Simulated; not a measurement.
# Relaxation around Li on the B site in BN

Li on the B site in BN, a crystal with space group F4̄3m: neutral, in a supercell of 128 atoms. The atoms were relaxed with r²SCAN.

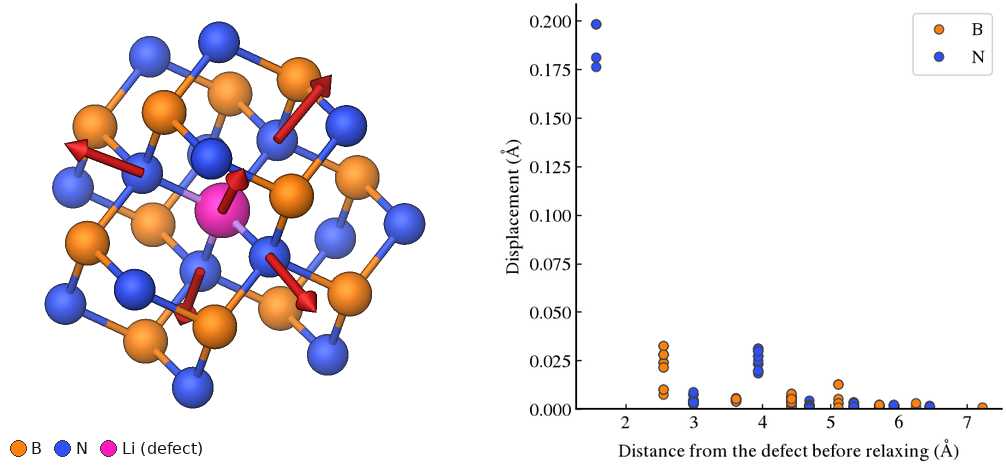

Left: the surroundings of the defect before relaxing, with arrows 8 times as long as the displacements. Right: how far each other atom moves.

The nearest neighbours of the Li atom are four N. Their distance from it grows from 1.56 to 1.76 Å on average. They don't all do so alike: afterwards they lie between 1.71 and 1.88 Å away. Li itself leaves the site's centre by 0.14 Å. The largest displacement of another atom is 0.20 Å; beyond 5.1 Å, half the shortest distance between a defect and its periodic image, no atom moves by more than 0.01 Å.

Run time: 6.4 min on 4 threads of Arm Neoverse V1, shared host (relaxation of atoms, r2SCAN, LiB63N64, 128 atoms, k-mesh 1×1×1, cutoff 500 eV).
